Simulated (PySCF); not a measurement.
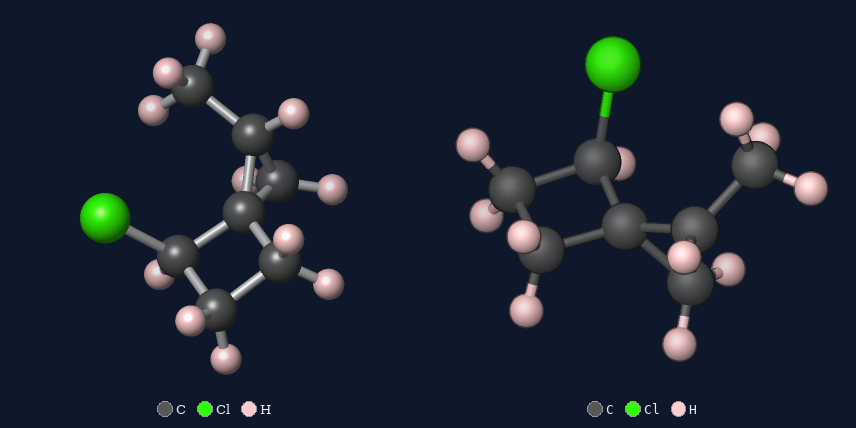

The same structure drawn twice, from different directions.

The geometry was computed by an optimisation with GFN2-xTB. No frequency run is at hand to confirm it as a minimum.

Question: Count the atoms of each element.

Answer: C7H11Cl, 19 atoms: 7 carbon, 11 hydrogen and 1 chlorine.

Question: Count the bonded pairs by element.

Answer: 11 C–H, 8 C–C, 1 C–Cl.

More results for the same structure follow; atom numbers are the same in all pictures, views and colours differ.

## Geometry

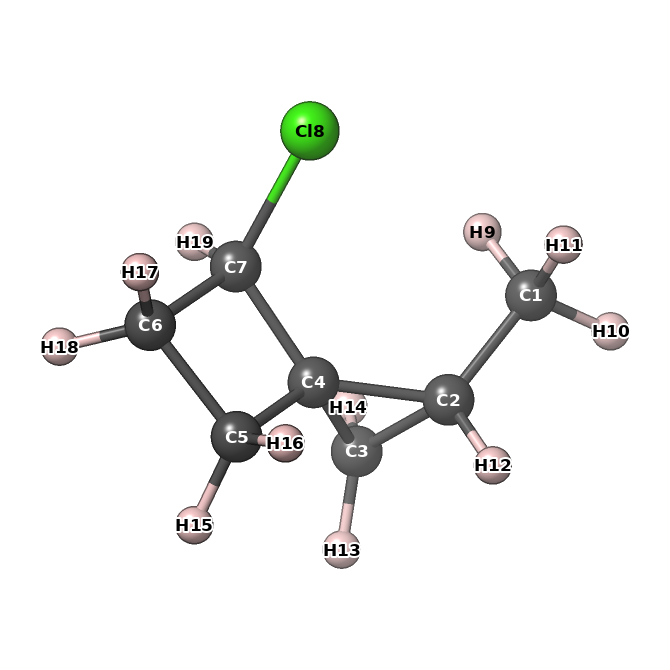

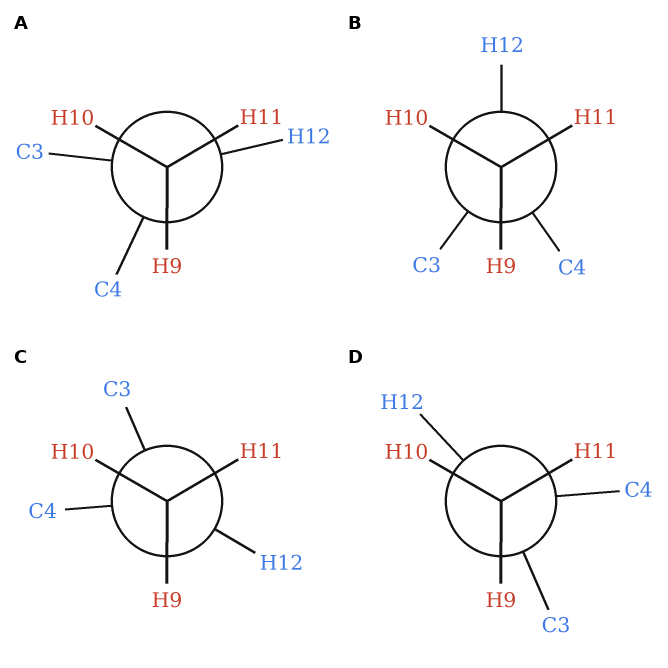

Atoms fade into the background with distance from the viewer. Bonds that would overlap in a projection are set slightly apart. No frequency run is at hand to confirm it as a minimum.

Question: Which Newman projection shows the view along C1–C2, with C1 in front?

Answer: B. The torsion angle H9–C1–C2–C3 is 36°, synclinal (gauche).

## Electronic properties

No frequency run is at hand to confirm it as a minimum. Level of theory: PBE0/pcSseg-1, gas phase (PySCF 2.14.0).

What does the calculation give?

- dipole moment: 2.03 D
- HOMO energy (Kohn–Sham orbital): −7.66 eV
- LUMO energy (Kohn–Sham orbital): 0.89 eV
- HOMO–LUMO gap: 8.54 eV

## Quadrupole coupling

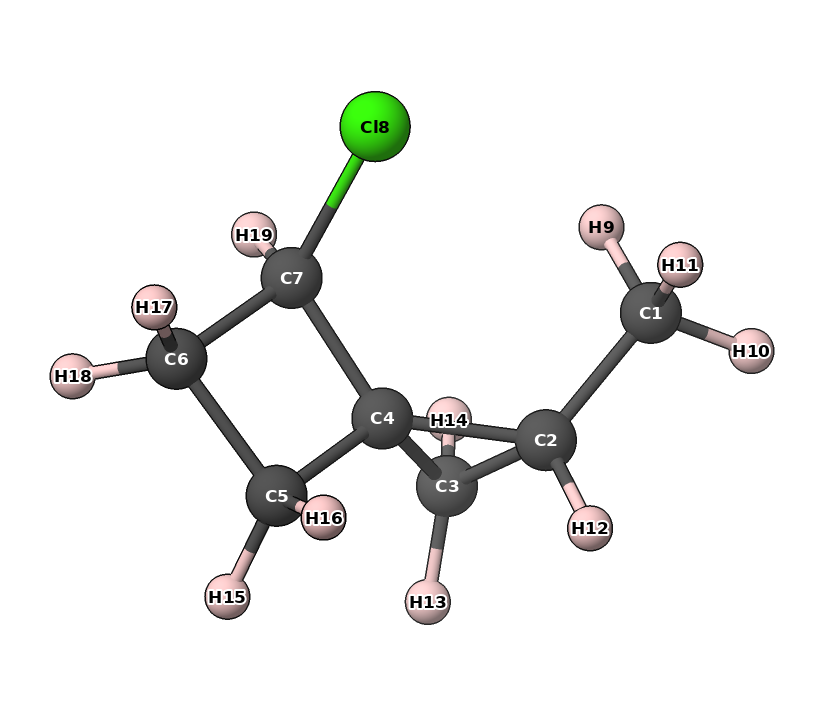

No frequency run is at hand to confirm it as a minimum. Electric field gradients from the ground-state density, PBE0/pcSseg-1 (PySCF 2.14.0), non-relativistic apart from any core potentials.

Give the largest field-gradient component, the quadrupole coupling constant and the asymmetry for 35Cl at Cl8 (Q = −81.7 mb).

```
atom  V_zz (a.u.)  e²qQ/h (MHz)     η
 Cl8        3.773         −72.4  0.01
```

## NMR shielding

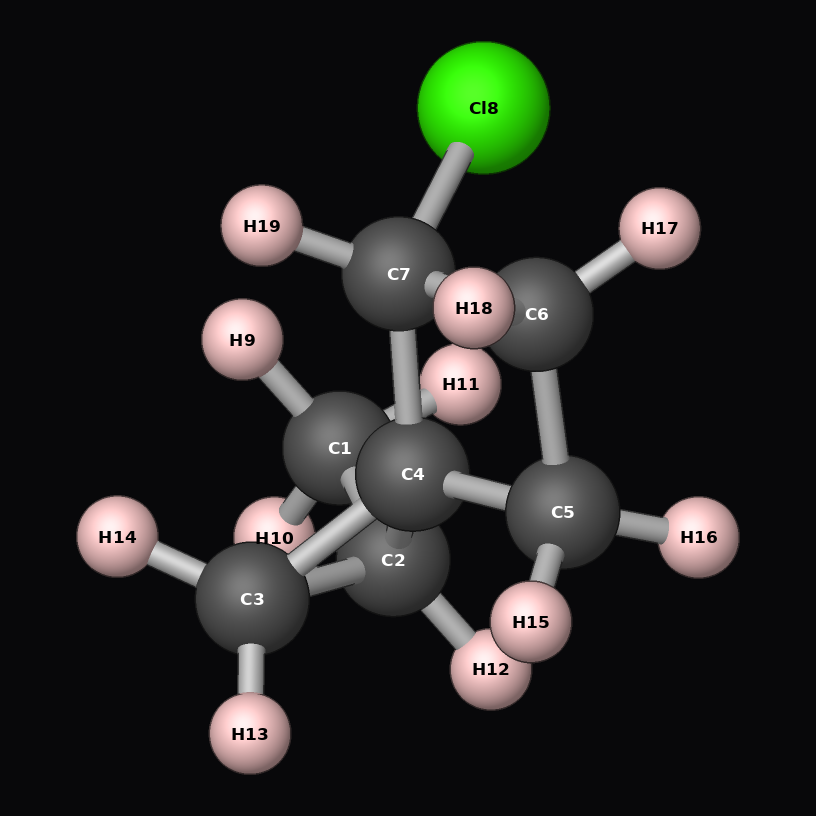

No frequency run is at hand to confirm it as a minimum. Properties computed with GIAO PBE0/pcSseg-1 NMR shielding, non-relativistic, gas phase (PySCF 2.14.0). Principal shieldings σ11 ≤ σ22 ≤ σ33, span Ω = σ33 − σ11, skew κ = 3(σiso − σ22)/Ω.

Question: Which C atom has the most anisotropic shielding?

Answer: C4, with a span of 91 ppm.

Give the shielding tensors of the C atoms.

| atom | σ11 | σ22 | σ33 | σiso | Ω | κ |
| --- | --- | --- | --- | --- | --- | --- |
| C1 | 156.1 | 166.6 | 179.5 | 167.4 | 23.4 | 0.10 |
| C2 | 126.5 | 164.5 | 191.8 | 160.9 | 65.3 | −0.16 |
| C3 | 133.5 | 158.0 | 188.8 | 160.1 | 55.3 | 0.11 |
| C4 | 118.9 | 145.3 | 209.5 | 157.9 | 90.6 | 0.42 |
| C5 | 141.3 | 149.1 | 182.8 | 157.7 | 41.5 | 0.62 |
| C6 | 128.7 | 157.4 | 182.0 | 156.1 | 53.3 | −0.08 |
| C7 | 84.2 | 127.9 | 142.6 | 118.2 | 58.4 | −0.50 |

Shieldings and span in ppm.

Cost: the PBE0/pcSseg-1 NMR shielding run behind this (19 atoms in its input) took 34 s of wall time on one thread (processor not recorded).
